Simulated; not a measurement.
# From contact to tunnelling in a linear Pd-S chain

Wanted: the passage from contact to tunnelling in a linear Pd-S chain.

Program: an electronic-structure code. Level of theory: DFT PBE, plane waves, PAW; relaxation of a chain's period, in the first sound run; inputs show where later runs differ. Results are calculated unless marked as measured.

### 1. Set-up

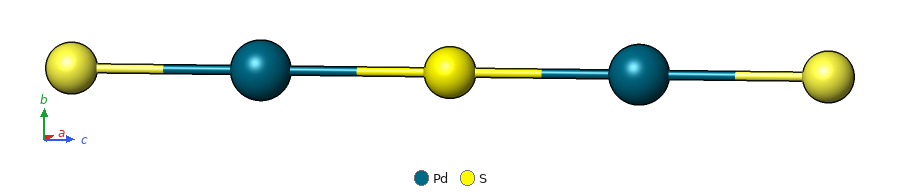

The starting structure, seen from the side, with the c axis across the page (palladium blue, sulfur yellow). Some periodic images of atoms are drawn too.

The cell holds 2 atoms: 1 Pd and 1 S. Its edges and angles: a = 7.500 Å, b = 7.500 Å, c = 4.734 Å, α = 90.0°, β = 90.0°, γ = 90.0°. Vacuum lies along a and b. The structure's axis is c.

Structure file:

```cif
data_structure
_symmetry_space_group_name_H-M 'P 1'
_symmetry_Int_Tables_number 1
_cell_length_a 7.5000
_cell_length_b 7.5000
_cell_length_c 4.7336
_cell_angle_alpha 90.000
_cell_angle_beta 90.000
_cell_angle_gamma 90.000
_cell_volume 266.26
loop_
_atom_site_label
_atom_site_type_symbol
_atom_site_fract_x
_atom_site_fract_y
_atom_site_fract_z
_atom_site_occupancy
Pd1 Pd 0.50000 0.50000 0.00000 1
S2 S 0.50000 0.50000 0.50000 1
```

### 2. Relaxation of atoms and period

Band widths follow the bond lengths, so the chain is relaxed first. The atoms and the third cell vector are free; the box across stays fixed as vacuum. Moments are seeded so that a magnetic state can form if it lies lower. A Fermi-Dirac smearing is set since the result may be a metal. The pressure printed is a third of the stress's trace over the whole box, vacuum included; only the stress along the axis is relaxed.

input.yaml

```yaml
crystal:
  lattice:
    - [7.5, 0.0, 0.0]
    - [0.0, 7.5, 0.0]
    - [0.0, 0.0, 4.7336]
  atoms:
    - { symbol: Pd, position: [0.5, 0.5, 0.0], spin: 0.6 }
    - { symbol: S, position: [0.5, 0.5, 0.5] }
magnetization:
  spin_polarized: true
kpoints:
  mp_grid: { grid: [1, 1, 17] }
scf:
  occupations: { method: fermi_dirac, width: 0.05 }
hamiltonian:
  xc: pbe
relax:
  cell: { fix: [a, b, alpha, beta, gamma] }
  max_steps: 60
```

On the command line:

```
dft run input.yaml --threads 4 --pin off --max-ram 8192MiB --backend cpu --events-out ev --progress --plain --runs-dir out
```

Numbers of over 12 decimals in the logs are rounded to 6 here.

The log of the run:

```text
Engine: dft, x86_64-unknown-linux-gnu
Pseudopotentials: kind: paw
Pseudopotential: Pd, paw, valence charge 18, recommended cutoff 420 eV (normal), Pd.paw
Pseudopotential: S, paw, valence charge 6, recommended cutoff 420 eV (normal), S.paw
Functional definition: PBE
  parameter kappa = 0.804
  parameter beta = 0.066725
  exchange = pbe_x(kappa = kappa, mu = beta*pi^2/3)
  correlation = pbe_c(beta = beta)
Crystal: 2 atoms, lattice volume = 266.265 Å³
Basis set: ecut = 420 eV, 5207 PW (Γ), exchange–correlation on 108×108×64 points (8 copies of the dense FFT grid, shifted against one another)
Bands: 17, of which v1, the nominal top of the filled ones, is band 12 counted from 1 (11 counted from 0)
Symmetry: 16 space group operations
Space group: P4/mmm (ITA 123), of the structure as read, at distance tolerance 6.4e-5 Å
Magnetic group: BNS 123.339 (UNI 999), of the structure as read, at distance tolerance 6.4e-5 Å
k-points: 9 of 17
Non-local potential: Pd, projectors of the file, l = 0: 2, l = 1: 2, l = 2: 2, l = 3: 1
Non-local potential: S, projectors of the file, l = 0: 2, l = 1: 2, l = 2: 2
PAW form: soft (Blöchl's): semilocal exchange-correlation on the pseudo side does not see the compensation charge
PAW one-centre angular grid: Pd, 590 points (default); XC on 64 Gauss nodes
PAW one-centre angular grid: S, 110 points (default); XC on 64 Gauss nodes
Initial density: superposition of atomic densities (neutral atoms: chi_scale 0, normalization atom)
Starting moments: Σ|m| = 0.6 μB on 1 of 2 sites
Initial wavefunctions: pseudopotential atomic-orbital guess
Functional: x = pbe(κ = 0.804, μ = 0.219515), c = pbe(β = 0.066725)
SCF iter   1: F=—  HF=-7876.278106 eV  |F-HF|=—  |Δ(HF+E_count)|=         —  Δρ=3.40e-2 (↑3.40e-2 ↓3.32e-2)  dr2=2.04e1  dr2_m=1.54e-2  M=0.760 μB ∫|m|=0.761 μB  β_m=1.00  ethr=3.10e-3  ⟨swp⟩=6.0  Hψ=1663  notcnv=0
preconditioner: auto → LDOS  [metal: Δε(μ)=0.067 eV  Ē_g=6.850 eV  σ=0.050 eV  W_gap=0.31  n_scr=30 (ndim 8)  ℏωp=9.1 eV  f_vac=0.716  D(μ)=7.29/eV (n_scr^D=46)]
spin=Collinear: LDOS preconditioning applied to the charge; magnetization (m = ρ↑ − ρ↓) channel mixes plain (no charge-response kernel on spin).
SCF iter   2: F=—  HF=-7874.789968 eV  |F-HF|=—  |Δ(HF+E_count)|=    1.49e0  Δρ=2.71e-2 (↑2.06e-2 ↓2.71e-2)  dr2=1.24e1  dr2_m=3.85e-2  M=1.101 μB ∫|m|=1.102 μB  β_m=1.00  ethr=3.10e-3  ⟨swp⟩=2.1  Hψ=663  notcnv=0
SCF iter   3: F=—  HF=-7873.065449 eV  |F-HF|=—  |Δ(HF+E_count)|=    1.72e0  Δρ=1.23e-2 (↑1.23e-2 ↓5.42e-3)  dr2=1.48e0  dr2_m=8.27e-2  M=0.815 μB ∫|m|=0.815 μB  β_m=0.30  ethr=3.10e-3  ⟨swp⟩=3.7  Hψ=659  notcnv=0
SCF iter   4: F=—  HF=-7872.915658 eV  |F-HF|=—  |Δ(HF+E_count)|=   1.50e-1  Δρ=9.23e-3 (↑9.23e-3 ↓5.62e-3)  dr2=2.82e-1  dr2_m=9.35e-2  M=0.589 μB ∫|m|=0.590 μB  β_m=0.30  ethr=3.10e-3  ⟨swp⟩=2.0  Hψ=522  notcnv=0
SCF iter   5: F=—  HF=-7872.936083 eV  |F-HF|=—  |Δ(HF+E_count)|=   2.04e-2  Δρ=7.04e-3 (↑7.04e-3 ↓4.31e-3)  dr2=7.74e-2  dr2_m=7.22e-2  M=0.475 μB ∫|m|=0.476 μB  β_m=0.30  ethr=1.17e-3  ⟨swp⟩=3.1  Hψ=547  notcnv=0
SCF iter   6: F=—  HF=-7872.941423 eV  |F-HF|=—  |Δ(HF+E_count)|=   5.34e-3  Δρ=5.63e-3 (↑4.06e-3 ↓5.63e-3)  dr2=5.19e-2  dr2_m=5.34e-2  M=0.395 μB ∫|m|=0.397 μB  β_m=0.30  ethr=3.23e-4  ⟨swp⟩=2.8  Hψ=650  notcnv=0
SCF iter   7: F=—  HF=-7872.943641 eV  |F-HF|=—  |Δ(HF+E_count)|=   2.22e-3  Δρ=3.20e-3 (↑3.20e-3 ↓3.17e-3)  dr2=4.51e-3  dr2_m=2.15e-2  M=0.438 μB ∫|m|=0.439 μB  β_m=0.30  ethr=2.16e-4  ⟨swp⟩=2.0  Hψ=386  notcnv=0
SCF iter   8: F=—  HF=-7872.946906 eV  |F-HF|=—  |Δ(HF+E_count)|=   3.27e-3  Δρ=2.93e-3 (↑2.42e-3 ↓2.93e-3)  dr2=5.62e-3  dr2_m=1.70e-2  M=0.385 μB ∫|m|=0.386 μB  β_m=0.30  ethr=1.88e-5  ⟨swp⟩=2.0  Hψ=590  notcnv=0
SCF iter   9: F=—  HF=-7872.948995 eV  |F-HF|=—  |Δ(HF+E_count)|=   2.09e-3  Δρ=2.13e-3 (↑1.91e-3 ↓2.13e-3)  dr2=1.20e-3  dr2_m=9.81e-3  M=0.374 μB ∫|m|=0.375 μB  β_m=0.30  ethr=1.88e-5  ⟨swp⟩=2.0  Hψ=346  notcnv=0
Mixer restart at iter 9: flushing history
spin-set hold released at iteration 9 (site moments contracting): the magnetisation degrees of freedom join the quasi-Newton model from the next iteration; the mixer history was flushed
SCF iter  10: F=—  HF=-7872.950594 eV  |F-HF|=—  |Δ(HF+E_count)|=   1.60e-3  Δρ=1.81e-3 (↑1.55e-3 ↓1.81e-3)  dr2=1.58e-3  dr2_m=6.70e-3  M=0.352 μB ∫|m|=0.353 μB  β_m=0.47  ethr=4.99e-6  ⟨swp⟩=1.9  Hψ=332  notcnv=0
SCF iter  11: F=—  HF=-7872.953528 eV  |F-HF|=—  |Δ(HF+E_count)|=   2.93e-3  Δρ=8.15e-4 (↑4.86e-4 ↓8.15e-4)  dr2=1.75e-3  dr2_m=8.58e-4  M=0.274 μB ∫|m|=0.274 μB  β_m=0.82  ethr=4.99e-6  ⟨swp⟩=2.0  Hψ=529  notcnv=0
SCF iter  12: F=—  HF=-7872.953852 eV  |F-HF|=—  |Δ(HF+E_count)|=   3.24e-4  Δρ=1.06e-4 (↑1.06e-4 ↓8.54e-5)  dr2=4.50e-5  dr2_m=7.40e-6  M=0.213 μB ∫|m|=0.214 μB  β_m=0.76  ethr=4.99e-6  ⟨swp⟩=2.3  Hψ=464  notcnv=0
SCF iter  13: F=—  HF=-7872.953842 eV  |F-HF|=—  |Δ(HF+E_count)|=   1.02e-5  Δρ=5.40e-5 (↑5.40e-5 ↓4.30e-5)  dr2=2.03e-5  dr2_m=1.61e-6  M=0.208 μB ∫|m|=0.208 μB  β_m=0.71  ethr=1.87e-7  ⟨swp⟩=2.0  Hψ=616  notcnv=0
SCF iter  14: F=—  HF=-7872.953843 eV  |F-HF|=—  |Δ(HF+E_count)|=   1.11e-6  Δρ=1.90e-5 (↑1.87e-5 ↓1.90e-5)  dr2=5.67e-7  dr2_m=7.39e-7  M=0.206 μB ∫|m|=0.207 μB  β_m=0.85  ethr=8.46e-8  ⟨swp⟩=2.8  Hψ=513  notcnv=0
SCF iter  15: F=—  HF=-7872.953845 eV  |F-HF|=—  |Δ(HF+E_count)|=   1.75e-6  Δρ=7.19e-6 (↑5.65e-6 ↓7.19e-6)  dr2=2.93e-8  dr2_m=9.81e-8  M=0.204 μB ∫|m|=0.204 μB  β_m=0.93  ethr=4.17e-10  ⟨swp⟩=3.0  Hψ=1215  notcnv=0
SCF iter  16: F=—  HF=-7872.953845 eV  |F-HF|=—  |Δ(HF+E_count)|=   2.31e-7  Δρ=3.30e-6 (↑3.30e-6 ↓3.08e-6)  dr2=9.22e-9  dr2_m=2.26e-8  M=0.203 μB ∫|m|=0.203 μB  β_m=0.96  ethr=1.22e-10  ⟨swp⟩=4.0  Hψ=947  notcnv=0
SCF iter  17: F=—  HF=-7872.953845 eV  |F-HF|=—  |Δ(HF+E_count)|=   4.72e-8  Δρ=8.93e-7 (↑8.60e-7 ↓8.93e-7)  dr2=1.23e-9  dr2_m=1.62e-9  M=0.202 μB ∫|m|=0.202 μB  β_m=0.98  ethr=3.84e-11  ⟨swp⟩=4.0  Hψ=932  notcnv=0
SCF iter  18: F=—  HF=-7872.953845 eV  |F-HF|=—  |Δ(HF+E_count)|=   2.82e-9  Δρ=3.29e-7 (↑3.24e-7 ↓3.29e-7)  dr2=1.36e-10  dr2_m=2.38e-10  M=0.202 μB ∫|m|=0.202 μB  β_m=0.99  ethr=5.11e-12  ⟨swp⟩=3.0  Hψ=793  notcnv=0
SCF iter  19: F=-7872.953845 eV  HF=-7872.953845 eV  |F-HF|=1.82e-12  |Δ(HF+E_count)|=  4.53e-10  Δρ=1.08e-7 (↑7.40e-8 ↓1.08e-7)  dr2=2.43e-11  dr2_m=1.40e-11  M=0.202 μB ∫|m|=0.202 μB  ethr=1.00e-12  ⟨swp⟩=3.0  Hψ=660  notcnv=0
SCF 1 converged in 19 iterations: F = -7872.953845 eV  dr2 = 2.43e-11
  greatest PAW one-centre occupation: 0.999 electrons in one spin orbital (limit 2), on the Pd atom at site 0 (counted from 0), in its partial waves of l = 0
[...]
iter 9 did not close the SCF: its close was put off for a magnetic moment that had not settled (scf_convergence_deferred on its scf_iter line)
SCF iter   9: F=-7873.527181 eV  HF=-7873.527181 eV  |F-HF|=2.02e-9  |Δ(HF+E_count)|=   1.82e-7  Δρ=1.69e-6 (↑1.08e-6 ↓1.69e-6)  dr2=2.26e-9  dr2_m=3.62e-9  M=0.000 μB ∫|m|=0.001 μB  β_m=0.99  ethr=7.18e-11  ⟨swp⟩=1.8  Hψ=1035  notcnv=0
iter 10 did not close the SCF: its close was put off for a magnetic moment that had not settled (scf_convergence_deferred on its scf_iter line)
SCF iter  10: F=-7873.527181 eV  HF=-7873.527181 eV  |F-HF|=1.96e-10  |Δ(HF+E_count)|=   1.48e-8  Δρ=2.62e-7 (↑2.62e-7 ↓2.01e-7)  dr2=3.08e-10  dr2_m=7.13e-11  M=0.000 μB ∫|m|=0.000 μB  β_m=0.99  ethr=9.43e-12  ⟨swp⟩=1.2  Hψ=930  notcnv=0
SCF iter  11: F=-7873.527181 eV  HF=-7873.527181 eV  |F-HF|=2.11e-10  |Δ(HF+E_count)|=  1.55e-10  Δρ=1.60e-7 (↑1.17e-7 ↓1.60e-7)  dr2=2.35e-10  dr2_m=4.61e-12  M=0.000 μB ∫|m|=0.000 μB  ethr=1.28e-12  ⟨swp⟩=1.0  Hψ=884  notcnv=0
the starting moments were not kept: the SCF closed with an absolute magnetisation of 7.6e-6 μB, where they sum to 0.6 μB in size (1 site). That is at most 0.1 of that sum. Measured as dr2_m measures the in/out step, that magnetisation stands 1.4e-11 eV from none, at or under the dr2_threshold of 2.0e-7 eV: it is no larger than a step whose dr2_m would equal this threshold.
SCF 3 converged in 11 iterations: F = -7873.527181 eV  dr2 = 2.35e-10
relax step   3: F+E_penalty+E_count = -7873.52718112 eV  Δ(F+E_penalty+E_count) = -1.633e-1 eV  max|allowed force component| = 2.524e-29 eV/Å  Δτ_max = 0.0000 Å  P = +0.108 GPa  Ω = 240.304 Å³  energy of the carried Pulay correction = +1.393e-3 eV  fix = [a, b, alpha, beta, gamma]  reactions: a -0.020, b -0.020 GPa  (11 SCF iters, dr2 threshold 2.00e-7 eV, accepted)
[...]
relax step   4: F+E_penalty+E_count = -7873.52804947 eV  Δ(F+E_penalty+E_count) = -8.684e-4 eV  max|allowed force component| = 2.445e-29 eV/Å  Δτ_max = 0.0000 Å  P = -0.029 GPa  Ω = 241.243 Å³  energy of the carried Pulay correction = +1.342e-3 eV  fix = [a, b, alpha, beta, gamma]  reactions: a -0.019, b -0.019 GPa  (9 SCF iters, dr2 threshold 2.00e-7 eV, accepted)
Basis set: ecut = 420 eV, 4679 PW (Γ), exchange–correlation on 108×108×60 points (8 copies of the dense FFT grid, shifted against one another)
Initial wavefunctions: pseudopotential atomic-orbital guess (no wavefunctions were taken with the density)
iter 1 solved again at ethr=6.55e-7 eV; its pass at ethr=3.10e-3 eV (dr2=1.57e-4 eV) is discarded
SCF iter   1: F=—  HF=-7873.526374 eV  |F-HF|=—  |Δ(HF+E_count)|=         —  Δρ=7.71e-5 (↑7.71e-5 ↓7.71e-5)  dr2=8.81e-6  dr2_m=1.32e-11  M=-0.000 μB ∫|m|=0.000 μB  β_m=0.30  ethr=6.55e-7  ⟨swp⟩=3.0  Hψ=2504  notcnv=0
preconditioner: auto → Resta (q_TF=auto, 1.857 Å⁻¹)  ε∞=2.3  [insulator: Δε(μ)=0.221 eV  Ē_g=8.473 eV  σ=0.050 eV  W_gap=0.68  n_scr=22 (ndim 8)  ℏωp=9.6 eV  f_vac=0.709  D(μ)=2.28/eV (n_scr^D=8)  ε∞_Penn≈2.3  vacuum switching on, ρ_ref=5.2e-3 e/Å³]
spin=Collinear: Resta preconditioning applied to the charge; magnetization (m = ρ↑ − ρ↓) channel mixes plain (no charge-response kernel on spin).
SCF iter   2: F=—  HF=-7873.526382 eV  |F-HF|=—  |Δ(HF+E_count)|=   7.64e-6  Δρ=5.22e-5 (↑5.22e-5 ↓5.22e-5)  dr2=3.98e-6  dr2_m=1.08e-11  M=-0.000 μB ∫|m|=0.000 μB  β_m=0.57  ethr=3.67e-8  ⟨swp⟩=2.2  Hψ=490  notcnv=0
SCF iter   3: F=—  HF=-7873.526387 eV  |F-HF|=—  |Δ(HF+E_count)|=   4.89e-6  Δρ=1.76e-5 (↑1.76e-5 ↓1.76e-5)  dr2=4.09e-6  dr2_m=8.31e-12  M=-0.000 μB ∫|m|=0.000 μB  β_m=0.43  ethr=1.66e-8  ⟨swp⟩=2.9  Hψ=518  notcnv=0
SCF iter   4: F=—  HF=-7873.526383 eV  |F-HF|=—  |Δ(HF+E_count)|=   4.20e-6  Δρ=4.58e-6 (↑4.58e-6 ↓4.58e-6)  dr2=4.14e-8  dr2_m=7.57e-12  M=-0.000 μB ∫|m|=0.000 μB  β_m=0.55  ethr=1.66e-8  ⟨swp⟩=2.3  Hψ=436  notcnv=0
SCF iter   5: F=—  HF=-7873.526256 eV  |F-HF|=—  |Δ(HF+E_count)|=   1.26e-4  Δρ=1.19e-6 (↑1.18e-6 ↓1.19e-6)  dr2=3.13e-9  dr2_m=5.50e-12  M=-0.000 μB ∫|m|=0.000 μB  β_m=0.64  ethr=1.73e-10  ⟨swp⟩=2.5  Hψ=501  notcnv=0
SCF iter   6: F=—  HF=-7873.526256 eV  |F-HF|=—  |Δ(HF+E_count)|=   3.58e-9  Δρ=1.15e-7 (↑1.10e-7 ↓1.15e-7)  dr2=6.12e-11  dr2_m=4.07e-12  M=-0.000 μB ∫|m|=0.000 μB  β_m=0.79  ethr=1.30e-11  ⟨swp⟩=2.8  Hψ=544  notcnv=0
SCF iter   7: F=-7873.526256 eV  HF=-7873.526256 eV  |F-HF|=3.64e-12  |Δ(HF+E_count)|=   2.86e-8  Δρ=4.81e-8 (↑4.81e-8 ↓4.08e-8)  dr2=1.81e-12  dr2_m=2.72e-12  M=-0.000 μB ∫|m|=0.000 μB  ethr=1.00e-12  ⟨swp⟩=6.0  Hψ=1302  notcnv=0
the starting moments were not kept: the SCF closed with an absolute magnetisation of 1.3e-5 μB, where they sum to 0.6 μB in size (1 site). That is at most 0.1 of that sum.
SCF 5 converged in 7 iterations: F = -7873.526256 eV  dr2 = 1.81e-12
relax step   5: F+E_penalty+E_count = -7873.52625635 eV  Δ(F+E_penalty+E_count) = +1.793e-3 eV  max|allowed force component| = 9.466e-29 eV/Å  Δτ_max = 0.0000 Å  P = -0.027 GPa  Ω = 241.243 Å³  fix = [a, b, alpha, beta, gamma]  reactions: a -0.018, b -0.018 GPa  stress off target by 4.47e-2 GPa on what of the cell is left free  SCF on the basis re-selected at this cell (its energy is not comparable with the rows above)  (7 SCF iters)
basis re-selected at this cell: Δ(F+E_penalty+E_count) = +1.793e-3 eV, ΔP = +0.002 GPa vs the last step (what re-selecting the basis moved, of the pressure what is left beyond the Pulay correction that the steps carried, after the strain that the cell walked since its last selection, with what the two solves' SCF thresholds leave and, on support functions, any second-order correction that the steps lacked; it is no measure of the basis error at this ecutwfc). The dense FFT grid was sized anew with the basis: this SCF ran on 54×54×30 points, the steps before it on 54×54×32, so part of this shift can come from that change (see relax.cell in the input reference). [rest of the remark cut]
SCF converged after 7 iterations
Magnetization: -0.0000 μB (12.0000 up, 12.0000 down)
Absolute magnetization: 0.0000 μB (∫|ρ↑−ρ↓|, with the PAW one-centre terms)
Spin contamination: 0.0000 ħ² per cell (⟨S²⟩ above its minimum at these occupations)
Per-site moments (μB) at R_I (Å): [(-5.3616917701173965e-6, 0.884558), (-2.2757327172988604e-7, 0.884558)]
Free energy (F): -7873.526256 eV
Harris-Foulkes:  -7873.526256 eV  (|F-HF|=3.64e-12)
Internal energy: -7873.506519 eV  (E = F + TS)
E sigma→0 (E₀):  -7873.516388 eV
Entropy (-TS):   -0.019737 eV (-9.869 meV/atom)
Fermi energy:    -3.542400 eV
--- Per-component energies (eV) ---
  E_band       = -604.910895
  E_kinetic    = 617.722367
  E_local      = -6063.239802  (includes V_loc(G=0)·N_el)
  E_nonlocal   = 245.556716
  E_hartree    = 2612.157810
  E_xc         = -262.689046
  E_vxc        = -294.634425  (∫ρ·V_xc dr)
  E_paw        = -4350.610587  (= ΣΔE_a)
  E_vpaw       = -334.631617  (= ΣTr[D̂ρ^β])
  E_aug_tail   = 0.000212  (compensation charges beyond the density's cutoff)
  E_ewald      = -672.404187
  E_smearing   = -0.019737  (= −TS)
  E_closure    = -0.000000  (closes the sum)
  Σ components = -7873.526256   (vs F -7873.526256, Δ=0.00e0)
--- Forces (eV/Å), atoms counted from 1 ---
  atom   1  Pd     0.00000000    -0.00000000     0.00000000
  atom   2  S      0.00000000     0.00000000     0.00000000
  max |Σ_I F_I| component: 2.15e-28 eV/Å
--- Stress (GPa, compression-positive) ---
       -0.017529       0.000000       0.000000
        0.000000      -0.017529       0.000000
        0.000000       0.000000      -0.044684
  P = ⅓ Tr σ = -0.0266 GPa (-0.266 kbar)
--- Relaxed structure (4 steps of the walk, 4 accepted, 1 SCFs on fresh bases) ---
  F+E_penalty+E_count = -7873.52625635 eV   max|allowed force component| = 9.466e-29 eV/Å   (the final SCF, on the basis selected at the relaxed cell)
  cell:  # Å, volume = 241.2430 Å³
    - [7.5, 0.0, 0.0]
    - [0.0, 7.5, 0.0]
    - [0.0, 0.0, 4.288764]
  atoms:
    - { symbol: Pd, position: [0.5, 0.5, 0.0] }
    - { symbol: S, position: [0.5, 0.5, 0.5] }
```

Elapsed: 6.3 s, on 4 threads of Intel Xeon Platinum 8488C (Sapphire Rapids), shared host; peak memory 0.6 GiB; 22 s of CPU time.

Relaxation path:

| step | energy less that of the first step (eV) | largest force component (eV/Å) | pressure (GPa) | volume (Å³) |
| --- | --- | --- | --- | --- |
| 1 | 0.0000 | 0.0000 | -1.98 | 266.26 |
| 2 | -0.4100 | 0.0000 | -1.31 | 253.28 |
| 3 | -0.5733 | 0.0000 | 0.11 | 240.30 |
| 4 | -0.5742 | 0.0000 | -0.03 | 241.24 |
| 5* | -0.5724 | 0.0000 | -0.03 | 241.24 |

Relaxation steps marked * repeat the geometry before them on a plane-wave basis chosen anew for their cell, so energy and pressure can jump there.

Forces are held to the 16 operations that the run works with; a distortion that breaks them can't arise in this run.

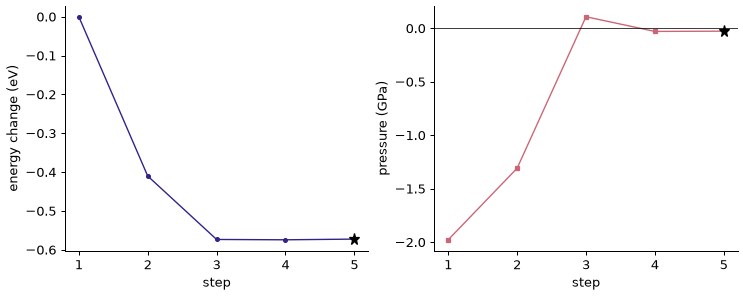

Energy and pressure along the relaxation. Stars mark steps on a basis chosen anew.

| cell as run | before | after | change |
| --- | --- | --- | --- |
| c (Å) | 4.734 | 4.289 | -9.4 % |

The relaxed structure:

```cif
data_structure
_symmetry_space_group_name_H-M 'P 1'
_symmetry_Int_Tables_number 1
_cell_length_a 7.5000
_cell_length_b 7.5000
_cell_length_c 4.2888
_cell_angle_alpha 90.000
_cell_angle_beta 90.000
_cell_angle_gamma 90.000
_cell_volume 241.24
loop_
_atom_site_label
_atom_site_type_symbol
_atom_site_fract_x
_atom_site_fract_y
_atom_site_fract_z
_atom_site_occupancy
Pd1 Pd 0.50000 0.50000 0.00000 1
S2 S 0.50000 0.50000 0.50000 1
```

This step gave:

```
energy at zero smearing    : -7873.5164 eV
cell length along the wire : 4.289 Å
```

The cell's length comes to 4.289 Å with no moment.

[end of part 1 of 4]

[Logs are printed without paths, hosts, clocks, repeated set-up lines and the standing remarks that a program may print on its own settings, such as how far it seeks lower states.]

[Hosts, paths, dates, database ids (printed as entryN), source tags and the programs' standing remarks are cut or masked in the printed files.]
